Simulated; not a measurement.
# Magnons of a free-standing Ni layer

A single flat layer of Ni atoms on a square lattice, 2.36 Å apart. Magnons computed with LDA in FLEUR, from exchange couplings between the atomic moments.

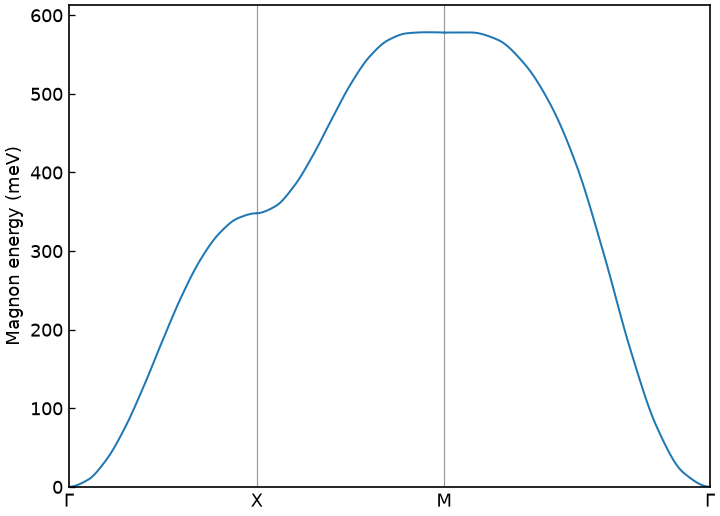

The order computed is ferromagnetic, with moments of 0.91 μB on Ni. The one branch reaches up to 578.3 meV, at M. From Γ towards X the lowest branch starts as the square of the wavevector, as it should in a ferromagnet; the stiffness in that direction is about 490 meV Å². Spin–orbit coupling, which would open a small gap at Γ, and the damping by electron–hole excitations are left out. In a metal that damping can wash out the upper part of the spectrum.

This is a model lattice, made to study magnetism, not a known crystal.

Measured cost of this study's runs, whether or not they are used above (FLEUR, Ni, 1 atom), all on 2 MPI ranks of Arm Neoverse N1, shared host:

| run | level | k-mesh | q-mesh | wall time |
| --- | --- | --- | --- | --- |
| SCF | LDA, LAPW, spin-polarised | 14×14×1 | – | 74 s |
| force theorem on a stored density | LDA, LAPW, spin-orbit | 27×27×1 | – | 26 s |
| force theorem on a stored density | LDA, LAPW | 24×24×1 | 6×6×1 | 4.9 min |

Each time is that of one step. Some steps read the files of earlier runs, which need not all be listed here.
